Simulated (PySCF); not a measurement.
# C2H2BF (SMILES C#CBF) at 6 levels

We compute a comparison of 6 runs (HF/STO-3G, HF/3-21G, HF/6-311+G**, B3LYP/6-31G*, TPSS/pcseg-1, MP2/pcseg-1) of C2H2BF. 

The results are computed with PySCF 2.14.0.

## (1) The molecule

The species is C2H2BF (6 atoms), meant as a singlet with charge 0. As SMILES, `C#CBF`. The shape is that of a PBE0-D4/def2-TZVP optimisation.

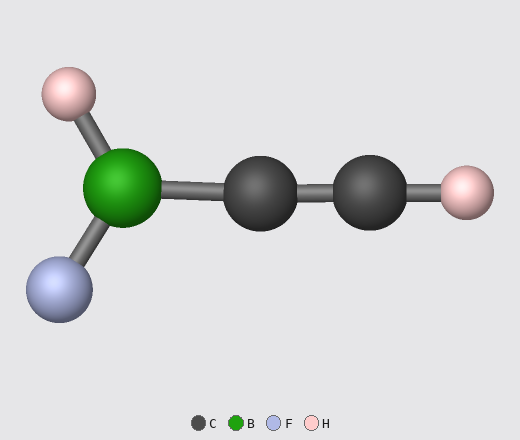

The structure, seen from a chosen angle (carbon dark grey, boron green, fluorine light blue, hydrogen pink).

## (2) Energy and gradient at HF/STO-3G (run 1)

input.py

```python
import pyscf.grad
from pyscf import gto

mol = gto.M(
    atom='''
C       -0.021100       0.988400      -1.258500
C        0.000900       0.222400      -0.327200
B        0.026000      -0.684600       0.891800
F        0.064900      -1.994400       0.729000
H       -0.040400       1.658500      -2.087600
H        0.011700      -0.254300       2.006400
''',
    spin=0,
    charge=0,
    verbose=4,
    basis='sto-3g',
    max_memory=1860,
)

mf = mol.RHF()
mf.conv_tol = 1e-10
mf.kernel()
if not mf.converged:
    mf = mf.newton().run(mf.mo_coeff, mf.mo_occ)

etot = mf.e_tot
print('E = %.10f Eh' % etot)
grad = mf.Gradients().kernel()
dip = mf.dip_moment()
pop, q = mf.mulliken_pop()
```

On the command line:

```sh
$ OMP_NUM_THREADS=1 python input.py
```

What it wrote:

```text
PySCF version 2.14.0

[... 62 lines left out ...]
converged SCF energy = -198.349862879746
[... 13 lines left out ...]
Dipole moment(X, Y, Z, Debye): -0.01745,  0.59085, -0.39295
[... 29 lines left out ...]
charge of    5H =     -0.06825
```

Run time: 2.5 s. Hardware: 1 thread of Intel Xeon at 2.50GHz (Skylake/Cascade Lake), shared host; peak memory 0.12 GiB.

## (3) Energy and gradient at HF/3-21G (run 2)

geometry.xyz

```xyz
6
C2H2BF
C     -0.021100     0.988400    -1.258500
C      0.000900     0.222400    -0.327200
B      0.026000    -0.684600     0.891800
F      0.064900    -1.994400     0.729000
H     -0.040400     1.658500    -2.087600
H      0.011700    -0.254300     2.006400
```

calc.py

```python
import pyscf.grad
from pyscf import gto

mol = gto.Mole()
mol.atom = 'geometry.xyz'
mol.charge = 0
mol.verbose = 3
mol.max_memory = 1860
mol.basis = '3-21g'
mol.build()

mf = mol.RHF()
mf.conv_tol = 1e-10
mf.kernel()
if not mf.converged:
    mf = mf.newton().run(mf.mo_coeff, mf.mo_occ)

etot = mf.e_tot
print('Final energy', etot)
grad = mf.Gradients().kernel()
dip = mf.dip_moment()
pop, q = mf.mulliken_pop()
```

On the command line:

```sh
$ OMP_NUM_THREADS=1 python calc.py
```

What it wrote:

```text
converged SCF energy = -199.932588849818
Final energy -199.93258884981782
--------------- RHF gradients ---------------
         x                y                z
0 C    -0.0002775545     0.0093753201    -0.0113469855
1 C     0.0006479047    -0.0214266995     0.0211565774
2 B     0.0008287681    -0.0282439167    -0.0076921727
3 F    -0.0008908115     0.0301607014     0.0000918044
4 H    -0.0002180925     0.0073762804    -0.0088809779
5 H    -0.0000902143     0.0027583144     0.0066717543
----------------------------------------------
Dipole moment(X, Y, Z, Debye): -0.05176,  1.75171, -0.72691
 ** Mulliken pop  **
pop of  0 C 1s            1.98727
pop of  0 C 2s            0.42949
pop of  0 C 3s            0.79318
pop of  0 C 2px           0.38852
pop of  0 C 2py           0.54945
pop of  0 C 2pz           0.59678
pop of  0 C 3px           0.48019
pop of  0 C 3py           0.58166
pop of  0 C 3pz           0.58128
pop of  1 C 1s            1.98844
pop of  1 C 2s            0.40851
pop of  1 C 3s            0.83359
pop of  1 C 2px           0.45387
pop of  1 C 2py           0.52677
pop of  1 C 2pz           0.58271
pop of  1 C 3px           0.60888
pop of  1 C 3py           0.52913
pop of  1 C 3pz           0.51290
pop of  2 B 1s            1.98858
pop of  2 B 2s            0.41646
pop of  2 B 3s            0.26405
pop of  2 B 2px           0.10475
pop of  2 B 2py           0.42589
pop of  2 B 2pz           0.59627
pop of  2 B 3px           0.12363
pop of  2 B 3py           0.01709
pop of  2 B 3pz           0.13715
pop of  3 F 1s            1.98498
pop of  3 F 2s            0.44559
pop of  3 F 3s            1.52827
pop of  3 F 2px           0.82616
pop of  3 F 2py           0.75840
pop of  3 F 2pz           0.88506
pop of  3 F 3px           1.01427
pop of  3 F 3py           0.91718
pop of  3 F 3pz           1.00486
pop of  4 H 1s            0.45096
pop of  4 H 2s            0.20019
pop of  5 H 1s            0.46264
pop of  5 H 2s            0.61497
 ** Mulliken atomic charges  **
charge of    0C =     -0.38783
charge of    1C =     -0.44479
charge of    2B =      0.92614
charge of    3F =     -0.36477
charge of    4H =      0.34885
charge of    5H =     -0.07761
```

It took 2.5 s on 1 thread of Intel Xeon at 2.50GHz (Skylake/Cascade Lake), shared host; peak memory 0.12 GiB.

## (4) Energy and gradient at HF/6-311+G(d,p) (run 3)

input.py

```python
import pyscf.grad
from pyscf import gto

mol = gto.M(
    atom='''
C     -0.021100     0.988400    -1.258500
C      0.000900     0.222400    -0.327200
B      0.026000    -0.684600     0.891800
F      0.064900    -1.994400     0.729000
H     -0.040400     1.658500    -2.087600
H      0.011700    -0.254300     2.006400
''',
    basis='6-311+g**',
    verbose=4,
    max_memory=1860,
)

hf = mol.RHF()
hf.conv_tol = 1e-10
hf.kernel()
if not hf.converged:
    hf = hf.newton().run(hf.mo_coeff, hf.mo_occ)

energy = hf.e_tot
print('E = %.10f Eh' % energy)
grad = hf.Gradients().kernel()
dip = hf.dip_moment()
pop, q = hf.mulliken_pop()
```

On the command line:

```sh
$ OMP_NUM_THREADS=1 python input.py
```

What it wrote:

```text
PySCF version 2.14.0

[... 64 lines left out ...]
converged SCF energy = -201.073140582248
[... 13 lines left out ...]
Dipole moment(X, Y, Z, Debye): -0.05150,  1.74011, -0.59396
[... 68 lines left out ...]
pop of  3 F 2s            0.91983
pop of  3 F 3s            1.07357
pop of  3 F 4s            0.87903
pop of  3 F 5s           -0.16216
pop of  3 F 2px           0.38090
pop of  3 F 2py           0.34884
pop of  3 F 2pz           0.41317
pop of  3 F 3px           0.81135
pop of  3 F 3py           0.77152
pop of  3 F 3pz           0.86355
pop of  3 F 4px           0.63414
pop of  3 F 4py           0.42662
pop of  3 F 4pz           0.62141
pop of  3 F 5px           0.02844
pop of  3 F 5py          -0.02139
pop of  3 F 5pz           0.00400
pop of  3 F 3dxy          0.00102
pop of  3 F 3dyz          0.00106
pop of  3 F 3dz^2         0.00072
pop of  3 F 3dxz          0.00002
pop of  3 F 3dx2-y2       0.00196
pop of  4 H 1s            0.25299
pop of  4 H 2s            0.50752
pop of  4 H 3s            0.02655
pop of  4 H 2px           0.00517
pop of  4 H 2py           0.01204
pop of  4 H 2pz           0.01498
pop of  5 H 1s            0.25684
pop of  5 H 2s            0.57685
pop of  5 H 3s            0.15381
pop of  5 H 2px           0.00045
pop of  5 H 2py           0.00301
pop of  5 H 2pz           0.01216
 ** Mulliken atomic charges  **
charge of    0C =     -0.20452
charge of    1C =     -0.04748
charge of    2B =      0.14875
charge of    3F =     -0.07436
charge of    4H =      0.18075
charge of    5H =     -0.00313
```

It took 20 s on 1 thread of Intel Xeon at 2.50GHz (Skylake/Cascade Lake), shared host; peak memory 0.21 GiB.

Runs 4 to 5 aren't shown in full; the table further down has their settings and results.

## (5) Energy and gradient at MP2/pcseg-1 (run 6)

run.py

```python
from pyscf import gto, mp

mol = gto.Mole()
mol.atom = '''
C       -0.021100       0.988400      -1.258500
C        0.000900       0.222400      -0.327200
B        0.026000      -0.684600       0.891800
F        0.064900      -1.994400       0.729000
H       -0.040400       1.658500      -2.087600
H        0.011700      -0.254300       2.006400
'''
mol.verbose = 4
mol.max_memory = 1860
mol.basis = 'pcseg-1'
mol.build()

mf = mol.RHF()
mf.conv_tol = 1e-10
mf.kernel()
if not mf.converged:
    mf = mf.newton().run(mf.mo_coeff, mf.mo_occ)

pt = mp.MP2(mf, frozen=4).run()
etot = pt.e_tot
print('E(%s) = %.9f' % ('MP2', etot))
grad = pt.nuc_grad_method().kernel()
dip = mf.dip_moment()
pop, q = mf.mulliken_pop()
```

On the command line:

```sh
$ OMP_NUM_THREADS=1 python run.py
```

What it wrote:

```text
PySCF version 2.14.0

[... 64 lines left out ...]
converged SCF energy = -200.963725146884
[... 18 lines left out ...]
Dipole moment(X, Y, Z, Debye): -0.05102,  1.72263, -0.60963
[... 34 lines left out ...]
pop of  2 B 2pz           0.71748
pop of  2 B 3px           0.02604
pop of  2 B 3py           0.00582
pop of  2 B 3pz           0.03138
pop of  2 B 3dxy          0.01622
pop of  2 B 3dyz          0.03414
pop of  2 B 3dz^2         0.02220
pop of  2 B 3dxz          0.00290
pop of  2 B 3dx2-y2       0.02511
pop of  3 F 1s            1.99639
pop of  3 F 2s            0.94610
pop of  3 F 3s            0.95846
pop of  3 F 2px           1.14456
pop of  3 F 2py           1.07345
pop of  3 F 2pz           1.22809
pop of  3 F 3px           0.73424
pop of  3 F 3py           0.53951
pop of  3 F 3pz           0.71454
pop of  3 F 3dxy          0.00259
pop of  3 F 3dyz          0.00223
pop of  3 F 3dz^2         0.00127
pop of  3 F 3dxz          0.00004
pop of  3 F 3dx2-y2       0.00335
pop of  4 H 1s            0.74301
pop of  4 H 2s            0.09532
pop of  4 H 2px           0.00303
pop of  4 H 2py           0.00891
pop of  4 H 2pz           0.01163
pop of  5 H 1s            0.79744
pop of  5 H 2s            0.28013
pop of  5 H 2px           0.00013
pop of  5 H 2py           0.00151
pop of  5 H 2pz           0.00845
 ** Mulliken atomic charges  **
charge of    0C =     -0.15390
charge of    1C =     -0.22083
charge of    2B =      0.66912
charge of    3F =     -0.34482
charge of    4H =      0.13809
charge of    5H =     -0.08766
```

It took 11 s on 1 thread of Intel Xeon at 2.50GHz (Skylake/Cascade Lake), shared host; peak memory 0.27 GiB.

## (6) Overview of the runs

```tsv
run	level	Cartesian functions	integration grid	energy (Eh)	dipole moment (D) of the reference	HOMO energy (eV)	LUMO energy (eV)	wall time
1	HF/STO-3G	no	–	-198.349863	0.71	-9.30	6.02	2.5 s
2	HF/3-21G	no	–	-199.932589	1.90	-11.35	2.23	2.5 s
3	HF/6-311+G**	no	–	-201.073141	1.84	-11.42	1.31	20 s
4	B3LYP/6-31G* (Cartesian functions)	yes	5	-202.092779	1.49	-7.97	-1.63	29 s
5	TPSS/pcseg-1	no	5	-202.081259	1.54	-7.39	-2.63	47 s
6	MP2/pcseg-1	no	–	-201.471345	1.83	-11.43	1.81	11 s
```

## (7) Summary of results

```
                                          quantity          value
                               run 6: total energy  -201.47135 Eh
       run 6: dipole moment (Hartree–Fock density)         1.83 D
        run 6: HOMO energy (Hartree–Fock orbitals)      -11.43 eV
        run 6: LUMO energy (Hartree–Fock orbitals)        1.81 eV
      run 6: HOMO–LUMO gap (Hartree–Fock orbitals)       13.24 eV
run 6: correlation energy (4 core orbitals frozen)     -507.6 mEh
                   run 6: largest force on an atom     2.040 eV/Å
```

What this shows: Over runs 1, 2, 3, 4, 5 the dipole moment (its size) runs from 0.71 D (HF/STO-3G) to 1.90 D (HF/3-21G). Over runs 1, 2, 3, 4, 5 the HOMO–LUMO gap runs from 4.76 eV (TPSS/pcseg-1) to 15.32 eV (HF/STO-3G). The two ends differ in method and basis. Totals of different functionals can't be ranked against each other. In run 1 the basis is minimal, so the values are rough. All runs together took 1.9 min, the longest 47 s.
